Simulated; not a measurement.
## CdSiN2: single-point calculation

The run: single-point calculation of CdSiN2 (4 atoms in the cell). Method and program: DFT, HSE06 with spin-orbit coupling, plane waves, PAW (unnamed code).

The structure was built on a prototype by a generator; it need not be a known phase. The run did not end well. The geometry comes from this level: r2SCAN.

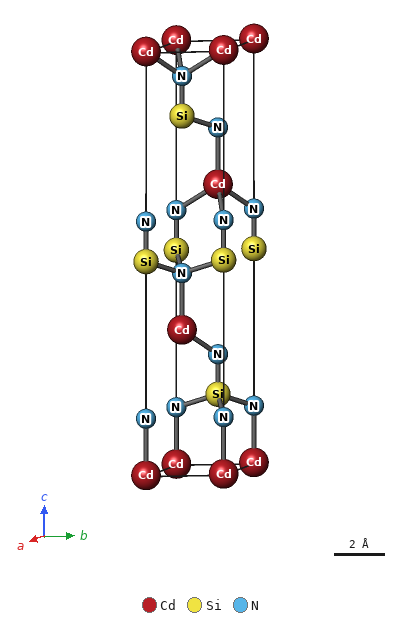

The structure (ball-and-stick view of the cell 3 times as large as that of the calculation, set on its symmetry axes, seen slightly off an axis). Near neighbours in the crystal (not all of them lie inside the picture): Cd has 4 N at 2.15 to 2.30 Å; Si has 4 N at 1.62 to 1.92 Å; N has 3 Cd at 2.15 Å and 1 Si at 1.62 Å; N has 1 Cd at 2.30 Å and 3 Si at 1.92 Å.

### The input
```yaml
crystal:
  lattice:
    - [1.5639065639, 0.9029218757, 5.7250019111]
    - [-1.5639065639, 0.9029218757, 5.7250019111]
    - [0.0, -1.8058437513, 5.7250019111]
  atoms:
    - { symbol: Cd, position: [0.9967035433, -0.0032964567, -0.0032964567] }
    - { symbol: Si, position: [0.4923137606, 0.4923137606, 0.4923137606] }
    - { symbol: "N", position: [0.3979882777, 0.3979882777, 0.3979882777] }
    - { symbol: "N", position: [0.8629944184, 0.8629944184, 0.8629944184] }
kpoints:
  mp_grid: { grid: [6, 6, 6] }
  band_path:
    path:
      - [0.0, 0.0, 0.0]
      - [-0.5, -0.5, -0.5]
      - [-0.5, -0.183249465, -0.816750535]
      - [-0.183249465, 0.183249465, -0.5]
      - [0.0, 0.0, -0.5]
      - [0.0, 0.3416247325, -0.3416247325]
      - [-0.3416247325, 0.0, -0.6583752675]
      - [-0.5, 0.0, -0.5]
      - [0.1, 0.1, 0.1]
    npoints: 1
hamiltonian:
  xc: hse06
scf:
  occupations: { method: fermi_dirac, width: 0.02 }
  n_extra_bands: 10
magnetization:
  noncollinear: true
  spin_orbit: true
output:
  eigenvalues: true
  write_density: true
  write_potential: true
  elf: true
  volumetric_format: npy
```

Command:
```bash
dft run input.yaml --threads 2 --pin off --max-ram 2211MiB --backend cpu --events-out ev --progress --plain --runs-dir out
```

### What the program printed
```
basis.fft_grid_basis auto: the FFT boxes are laid along the combinations [[1, -1, 0], [0, 1, 0], [0, -1, 1]] of the cell's own vectors, 3.128, 6.003 and 3.128 Å long. The dense box has 24×45×24 points. Along the cell's own vectors, as sized, it would have 45×45×45, 3.52 times as many. Of the 6 symmetry operations that the crystal satisfies within crystal.symmetry.tolerance (time reversal apart; of a slab, those that keep its plane) the dense box along the cell's own vectors carries 6, and the one as laid loses 4 of those. basis.fft_grid_basis: typed keeps the cell's own vectors: state it where this run's energies or levels are differenced outside the engine with another run's, or held beside a run that keeps those vectors. Those combinations have planes normal to reciprocal vector 3, as the cell's own vectors have. Each planar average written beside output.write_density, output.write_potential has a row for each plane of the box: 24. The volumetric files lie along those combinations, not along the cell's own vectors: a cube or XSF file states them, and fields.json those of NumPy files.
scf.n_extra_bands = 10 over 34 filled bands (N_el = 34.0): the run solves 44 bands
Engine: dft, aarch64-unknown-linux-gnu
Pseudopotentials: kind: paw_fr
Pseudopotential: Cd, paw_fr, valence charge 20, recommended cutoff 420 eV (normal), Cd.paw#standard-fr
Pseudopotential: Si, paw_fr, valence charge 4, recommended cutoff 420 eV (normal), Si.paw#standard-fr
Pseudopotential: N, paw_fr, valence charge 5, recommended cutoff 420 eV (normal), N.paw#standard-fr
Functional definition: HSE06
  parameter a = 0.25
  parameter omega = 0.11/bohr
  exchange = pbe_x - a*pbe_x_sr(omega) + a*exact_x_sr(omega)
  correlation = pbe_c
non-collinear run that drives no moment, with spin-orbit: no starting moment large enough to seed its density (crystal.atoms[].spin), no starting occupations that ask for one, no magnetisation constraint and no magnetic field, so the semilocal B_xc is pinned to zero
Crystal: 4 atoms, lattice volume = 48.505 Å³
Basis set: ecut = 420 eV, 949 PW (Γ), FFT grids on a1−a2, a2, −a2+a3
Bands: 44, of which v1, the nominal top of the filled ones, is band 34 counted from 1 (33 counted from 0)
Symmetry: 6 space group operations + 6 with time reversal
Magnetic group: BNS 160.66 (UNI 1296), of the structure as read, at distance tolerance 3.6e-5 Å
k-points: 32 of 216 (time reversal used)
Projection manifold: j_resolved (fully-relativistic pseudo-atomic orbitals)
Non-local potential: Cd, projectors of the file, l = 0: 3, l = 1: 4, l = 2: 4, l = 3: 2
Non-local potential: Si, projectors of the file, l = 0: 2, l = 1: 4, l = 2: 4
Non-local potential: N, projectors of the file, l = 0: 2, l = 1: 4, l = 2: 2
PAW form: soft (Blöchl's): semilocal exchange-correlation on the pseudo side does not see the compensation charge
PAW frozen core: Cd, regenerated for the run's functional, and the local potential with it (the file was generated under x = pbe(κ = 0.804, μ = 0.2195149727645171), c = pbe(β = 0.06672455060314922))
PAW frozen core: Si, regenerated for the run's functional, and the local potential with it (the file was generated under x = pbe(κ = 0.804, μ = 0.2195149727645171), c = pbe(β = 0.06672455060314922))
PAW frozen core: N, regenerated for the run's functional, and the local potential with it (the file was generated under x = pbe(κ = 0.804, μ = 0.2195149727645171), c = pbe(β = 0.06672455060314922))
PAW one-centre angular grid: Cd, 590 points (default); XC on 96 Gauss nodes
PAW one-centre angular grid: Si, 110 points (default); XC on 64 Gauss nodes
PAW one-centre angular grid: N, 110 points (default); XC on 64 Gauss nodes
Initial density: superposition of atomic densities (chi_scale 0.1, normalization cell, long waves kept (reshape's long-wave potential 0.39 eV rms))
Initial wavefunctions: pseudopotential atomic-orbital guess
Functional: x = pbe(κ = 0.804, μ = 0.2195149727645171), c = pbe(β = 0.06672455060314922), warm-up for x = pbe(κ = 0.804, μ = 0.2195149727645171) + 0.25 (exact − pbe) at short range (hse, ω = 0.20786987370883472 Å⁻¹), c = pbe(β = 0.06672455060314922); HSE06 as pw.x's `hse` composes it (authors' and Libxc's form: `xc: wpbeh`)
SCF iter   1: F=—  HF=-9663.569436 eV  |F-HF|=—  |Δ(HF+E_count)|=         —  Δρ=1.08e-1  dr2=8.23e0  dr2_m=0.00e0 (ungated)  ethr=1.00e-1  |M|=0.00e0 ∫|m|=0.00e0 μB  |m|>n=0.0e0 m-floor=0.0e0 τ_xc=0.0e0  β_m=0.30  ⟨swp⟩=5.2  Hψ=5089  notcnv=0
preconditioner: auto → none  [insulator: Δε(μ)=1.688 eV  Ē_g=14.178 eV  σ=0.020 eV  W_gap=1.00  n_scr=16 (ndim 8)  ℏωp=27.2 eV  f_vac=0.000  D(μ)=0.00/eV (n_scr^D=0)]
iter 2 solved again at ethr=2.03e-3 eV; its pass at ethr=2.42e-2 eV (dr2=6.91e-1 eV) is discarded
SCF iter   2: F=—  HF=-9661.323833 eV  |F-HF|=—  |Δ(HF+E_count)|=    2.25e0  Δρ=4.44e-2  dr2=7.08e-1  dr2_m=0.00e0 (ungated)  ethr=2.03e-3  |M|=0.00e0 ∫|m|=0.00e0 μB  |m|>n=0.0e0 m-floor=0.0e0 τ_xc=0.0e0  β_m=0.32  ⟨swp⟩=2.6  Hψ=6331  notcnv=0  defer=2
preconditioner: auto → Kerker (q_TF=auto, 2.571 Å⁻¹)  [metal: Δε(μ)=0.037 eV  Ē_g=13.024 eV  σ=0.020 eV  W_gap=0.42  n_scr=16 (ndim 8)  ℏωp=27.2 eV  f_vac=0.000  D(μ)=0.67/eV (n_scr^D=2)]
spin=Noncollinear: Kerker preconditioning applied to the charge; magnetization (m_x, m_y, m_z) channels mix plain (no charge-response kernel on spin).
SCF iter   3: F=—  HF=-9661.232357 eV  |F-HF|=—  |Δ(HF+E_count)|=   9.15e-2  Δρ=3.07e-2  dr2=3.04e-1  dr2_m=0.00e0 (ungated)  ethr=2.03e-3  |M|=0.00e0 ∫|m|=0.00e0 μB  |m|>n=0.0e0 m-floor=0.0e0 τ_xc=0.0e0  β_m=0.60  ⟨swp⟩=2.0  Hψ=2818  notcnv=0  defer=2
SCF iter   4: F=—  HF=-9661.189877 eV  |F-HF|=—  |Δ(HF+E_count)|=   4.25e-2  Δρ=7.08e-3  dr2=2.17e-2  dr2_m=0.00e0 (ungated)  ethr=8.93e-4  |M|=0.00e0 ∫|m|=0.00e0 μB  |m|>n=0.0e0 m-floor=0.0e0 τ_xc=0.0e0  β_m=0.66  ⟨swp⟩=3.8  Hψ=3097  notcnv=0  defer=15
SCF iter   5: F=—  HF=-9661.190837 eV  |F-HF|=—  |Δ(HF+E_count)|=   9.60e-4  Δρ=2.23e-3  dr2=2.42e-3  dr2_m=0.00e0 (ungated)  ethr=6.38e-5  |M|=0.00e0 ∫|m|=0.00e0 μB  |m|>n=0.0e0 m-floor=0.0e0 τ_xc=0.0e0  β_m=0.83  ⟨swp⟩=4.5  Hψ=3757  notcnv=0  defer=26
SCF iter   6: F=—  HF=-9661.191411 eV  |F-HF|=—  |Δ(HF+E_count)|=   5.74e-4  Δρ=9.15e-4  dr2=4.64e-4  dr2_m=0.00e0 (ungated)  ethr=7.12e-6  |M|=0.00e0 ∫|m|=0.00e0 μB  |m|>n=0.0e0 m-floor=0.0e0 τ_xc=0.0e0  β_m=0.81  ⟨swp⟩=3.3  Hψ=3258  notcnv=0  defer=16
SCF iter   7: F=—  HF=-9661.191421 eV  |F-HF|=—  |Δ(HF+E_count)|=   1.05e-5  Δρ=2.97e-4  dr2=7.22e-5  dr2_m=0.00e0 (ungated)  ethr=1.37e-6  |M|=0.00e0 ∫|m|=0.00e0 μB  |m|>n=0.0e0 m-floor=0.0e0 τ_xc=0.0e0  β_m=0.91  ⟨swp⟩=3.2  Hψ=2857  notcnv=0  defer=12
SCF iter   8: F=—  HF=-9661.191425 eV  |F-HF|=—  |Δ(HF+E_count)|=   3.19e-6  Δρ=9.44e-5  dr2=1.09e-5  dr2_m=0.00e0 (ungated)  ethr=2.12e-7  |M|=0.00e0 ∫|m|=0.00e0 μB  |m|>n=0.0e0 m-floor=0.0e0 τ_xc=0.0e0  β_m=0.95  ⟨swp⟩=3.2  Hψ=2932  notcnv=0  defer=12
SCF iter   9: F=—  HF=-9661.191424 eV  |F-HF|=—  |Δ(HF+E_count)|=   5.52e-7  Δρ=3.31e-5  dr2=1.05e-6  dr2_m=0.00e0 (ungated)  ethr=3.21e-8  |M|=0.00e0 ∫|m|=0.00e0 μB  |m|>n=0.0e0 m-floor=0.0e0 τ_xc=0.0e0  β_m=0.98  ⟨swp⟩=3.2  Hψ=2952  notcnv=0  defer=11
SCF iter  10: F=—  HF=-9661.191424 eV  |F-HF|=—  |Δ(HF+E_count)|=   1.95e-7  Δρ=1.81e-5  dr2=2.12e-7  dr2_m=0.00e0 (ungated)  ethr=3.10e-9  |M|=0.00e0 ∫|m|=0.00e0 μB  |m|>n=0.0e0 m-floor=0.0e0 τ_xc=0.0e0  β_m=0.97  ⟨swp⟩=3.2  Hψ=2990  notcnv=0  defer=10
SCF iter  11: F=—  HF=-9661.191424 eV  |F-HF|=—  |Δ(HF+E_count)|=   6.33e-9  Δρ=7.64e-6  dr2=3.22e-8  dr2_m=0.00e0 (ungated)  ethr=6.24e-10  |M|=0.00e0 ∫|m|=0.00e0 μB  |m|>n=0.0e0 m-floor=0.0e0 τ_xc=0.0e0  β_m=0.90  ⟨swp⟩=3.2  Hψ=3107  notcnv=0  defer=9
SCF iter  12: F=—  HF=-9661.191424 eV  |F-HF|=—  |Δ(HF+E_count)|=   2.07e-9  Δρ=2.58e-6  dr2=3.83e-9  dr2_m=0.00e0 (ungated)  ethr=9.47e-11  |M|=0.00e0 ∫|m|=0.00e0 μB  |m|>n=0.0e0 m-floor=0.0e0 τ_xc=0.0e0  β_m=0.95  ⟨swp⟩=3.2  Hψ=3235  notcnv=0  defer=8
SCF iter  13: F=-9661.191424 eV  HF=-9661.191424 eV  |F-HF|=1.13e-10  |Δ(HF+E_count)|=  8.37e-10  Δρ=8.14e-7  dr2=4.52e-10  dr2_m=0.00e0 (ungated)  ethr=1.13e-11  |M|=0.00e0 ∫|m|=0.00e0 μB  |m|>n=0.0e0 m-floor=0.0e0 τ_xc=0.0e0  ⟨swp⟩=3.1  Hψ=2993  notcnv=0  defer=6
SCF 1 converged in 13 iterations: F = -9661.191424 eV  dr2 = 4.52e-10
  greatest PAW one-centre occupation: 1.000 electrons in one spin orbital (limit 2), on the Cd atom at site 0 (counted from 0), in its partial waves of l = 0
Projection manifold: j_resolved (fully-relativistic pseudo-atomic orbitals)
Initial density: handed on by an earlier stage of this run
Initial wavefunctions: those handed on with the density
Functional: x = pbe(κ = 0.804, μ = 0.2195149727645171) + 0.25 (exact − pbe) at short range (hse, ω = 0.20786987370883472 Å⁻¹), c = pbe(β = 0.06672455060314922); HSE06 as pw.x's `hse` composes it (authors' and Libxc's form: `xc: wpbeh`)
Exchange kernel: α = 0.2500, screened, ω = 0.2079 Å⁻¹, Wigner–Seitz truncation, v(0) = 1044.0382 eV·Å³, q-mesh 6×6×6, nearest image of the exchange supercell L = 18.77 Å, pair-density grid 18×40×18, without the augmentation charges, whose exchange is taken in its separable form (the finest that the files' search goes to), smooth part of the exact exchange by density-matrix convolution
Frozen-core exchange: fock
iter 1 solved again at ethr=1.54e-4 eV; its pass at ethr=1.00e-1 eV (dr2=5.23e-2 eV) is discarded
SCF iter   1: F=—  HF=-9661.580749 eV  |F-HF|=—  |Δ(HF+E_count)|=         —  Δρ=9.71e-3  dr2=5.77e-2  dr2_m=0.00e0 (ungated)  ethr=1.54e-4  |M|=0.00e0 ∫|m|=0.00e0 μB  |m|>n=0.0e0 m-floor=0.0e0 τ_xc=0.0e0  β_m=0.30  ⟨swp⟩=5.1  Hψ=6560  notcnv=0
preconditioner: auto → none  [insulator: Δε(μ)=0.709 eV  Ē_g=14.982 eV  σ=0.020 eV  W_gap=1.00  n_scr=16 (ndim 8)  ℏωp=27.2 eV  f_vac=0.001  D(μ)=0.00/eV (n_scr^D=0)]
SCF iter   2: F=—  HF=-9661.565896 eV  |F-HF|=—  |Δ(HF+E_count)|=   1.49e-2  Δρ=5.74e-3  dr2=1.15e-2  dr2_m=0.00e0 (ungated)  ethr=1.54e-4  |M|=0.00e0 ∫|m|=0.00e0 μB  |m|>n=0.0e0 m-floor=0.0e0 τ_xc=0.0e0  β_m=0.37  ⟨swp⟩=3.6  Hψ=3254  notcnv=0
SCF iter   3: F=—  HF=-9661.577052 eV  |F-HF|=—  |Δ(HF+E_count)|=   1.12e-2  Δρ=3.48e-3  dr2=4.40e-3  dr2_m=0.00e0 (ungated)  ethr=2.82e-5  |M|=0.00e0 ∫|m|=0.00e0 μB  |m|>n=0.0e0 m-floor=0.0e0 τ_xc=0.0e0  β_m=0.37  ⟨swp⟩=4.2  Hψ=3728  notcnv=0  defer=7
SCF iter   4: F=—  HF=-9661.575777 eV  |F-HF|=—  |Δ(HF+E_count)|=   1.27e-3  Δρ=1.59e-3  dr2=8.88e-4  dr2_m=0.00e0 (ungated)  ethr=1.22e-5  |M|=0.00e0 ∫|m|=0.00e0 μB  |m|>n=0.0e0 m-floor=0.0e0 τ_xc=0.0e0  β_m=0.49  ⟨swp⟩=2.6  Hψ=2783  notcnv=0
SCF iter   5: F=—  HF=-9661.575588 eV  |F-HF|=—  |Δ(HF+E_count)|=   1.89e-4  Δρ=3.30e-4  dr2=8.06e-5  dr2_m=0.00e0 (ungated)  ethr=1.86e-6  |M|=0.00e0 ∫|m|=0.00e0 μB  |m|>n=0.0e0 m-floor=0.0e0 τ_xc=0.0e0  β_m=0.45  ⟨swp⟩=3.0  Hψ=2984  notcnv=0
SCF iter   6: F=—  HF=-9661.575786 eV  |F-HF|=—  |Δ(HF+E_count)|=   1.98e-4  Δρ=2.27e-4  dr2=2.23e-5  dr2_m=0.00e0 (ungated)  ethr=1.74e-7  |M|=0.00e0 ∫|m|=0.00e0 μB  |m|>n=0.0e0 m-floor=0.0e0 τ_xc=0.0e0  β_m=0.45  ⟨swp⟩=3.7  Hψ=3563  notcnv=0
SCF iter   7: F=-9661.575779 eV  HF=-9661.575779 eV  |F-HF|=6.02e-7  |Δ(HF+E_count)|=   6.60e-6  Δρ=6.93e-5  dr2=2.41e-6  dr2_m=0.00e0 (ungated)  ethr=6.19e-8  |M|=0.00e0 ∫|m|=0.00e0 μB  |m|>n=0.0e0 m-floor=0.0e0 τ_xc=0.0e0  ⟨swp⟩=3.0  Hψ=2846  notcnv=0
SCF 2 stopped early in 7 iterations: F = -9661.575779 eV  dr2 = 2.41e-6
```

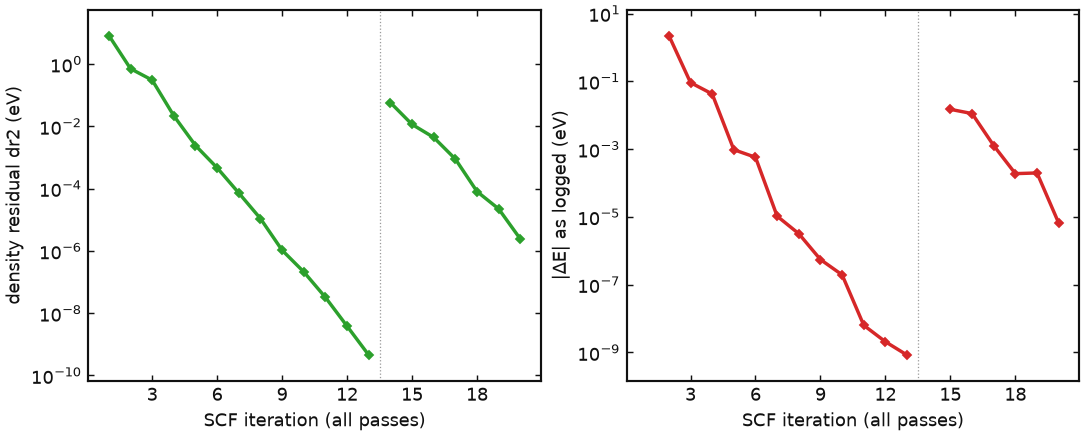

Convergence of the self-consistent field: density residual dr2 and size of the energy change against the SCF iteration. The run starts with a semilocal functional; after that each stretch between dotted lines is one SCF of the hybrid functional between two exact rebuilds of the exchange operator by the outer loop. Early passes are stopped at a loose threshold. The passes take 13 and 7 iterations.

### Outcome

- outcome: stopped at the time limit
- space group (tolerance 0.01 Å): R3m (160)
- hardware: 2 threads of Arm Neoverse V1, 24 GiB of memory available, shared host
- wall time: 21 min (CPU time 40 min)
- peak memory: 1.7 GiB

### What went wrong

The run was cut off by its time limit, so the output is incomplete.
